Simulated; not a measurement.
# Run report: BHO2, single-point calculation

- system: BHO2
- method: B3LYP/6-311+G**, RKS, dispersion D4

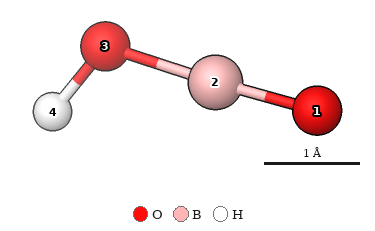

The structure as given in the input (ball-and-stick view, seen at a tilt; atoms are numbered from 1 in the order of the input).

### The input
```yaml
crystal:
  periodic: [false, false, false]
  atoms:
    - {symbol: O, position_ang: [-1.555100, 0.523500, 0.428500]}
    - {symbol: B, position_ang: [-0.423900, 0.132000, 0.248600]}
    - {symbol: O, position_ang: [0.816700, -0.302000, 0.108600]}
    - {symbol: H, position_ang: [1.162300, -0.353500, -0.785700]}
basis:
  gaussian:
    orbitals: 6-311+G_st__st_.json
    ghost_atoms: [{symbol: Li, position_ang: [2.957030, 2.105700, -0.451250]}, {symbol: O, position_ang: [1.541440, 2.593870, -0.942820]}, {symbol: C, position_ang: [0.314720, 3.016800, -1.369000]}, {symbol: H, position_ang: [0.049810, 4.016910, -0.979860]}, {symbol: H, position_ang: [0.247540, 3.089010, -2.469930]}, {symbol: H, position_ang: [-0.501690, 2.340490, -1.056110]}]
hamiltonian:
  xc: {name: B3LYP}
  dispersion: d4
```

Launched with:
```bash
dft run input.yaml --threads 1 --pin off --max-ram 2610MiB --events-out events.jsonl --progress --plain --runs-dir runs
```

### What the program printed
```
Functional definition: B3LYP
  name "B3LYP"
  parameter a0 = 0.2
  parameter ax = 0.72
  parameter ac = 0.81
  exchange = (1 - a0 - ax)*slater_x + ax*b88_x + a0*exact_x
  correlation = (1 - ac)*vwn_rpa_c + ac*lyp_c
1115 factors; their error is unknown
mean field evaluation 1: about -4781.3425 eV, gradient 7.6e1 eV
mean field evaluation 2: about -4752.3366 eV, gradient 1.4e2 eV
mean field evaluation 4: about -4790.4183 eV, gradient 9.3e0 eV
mean field evaluation 8: about -4790.5278 eV, gradient 1.1e-1 eV
mean field -4790.52784903 eV, -176.0486513153 hartree, gradient 7.6e-5 eV, S^2 0.000000; 0 other end points of the search recorded, 0 dependent functions left out
reference -4790.52810263 eV, -176.0486606350 hartree; 11, 11 occupied and 145, 145 virtual orbitals, 1115 factors
Total energy: -4790.58991257 eV, -176.0509321084 hartree
```

### Key numbers

```json
{"quantity": "outcome", "value": "converged"}
{"quantity": "total energy", "value": "−176.050932 hartree"}
{"quantity": "SCF energy", "value": "−176.048661 hartree"}
{"quantity": "dispersion energy", "value": "−0.002271 hartree"}
{"quantity": "basis functions", "value": "156"}
{"quantity": "SCF solution under orbital rotations", "value": "stable"}
{"quantity": "hardware", "value": "1 thread of Intel Xeon @ 2.50GHz (Skylake/Cascade Lake), 189 GiB of memory available, shared host"}
{"quantity": "wall time", "value": "17 s (CPU time 9.2 s; the host was busy)"}
{"quantity": "peak memory", "value": "0.24 GiB"}
```
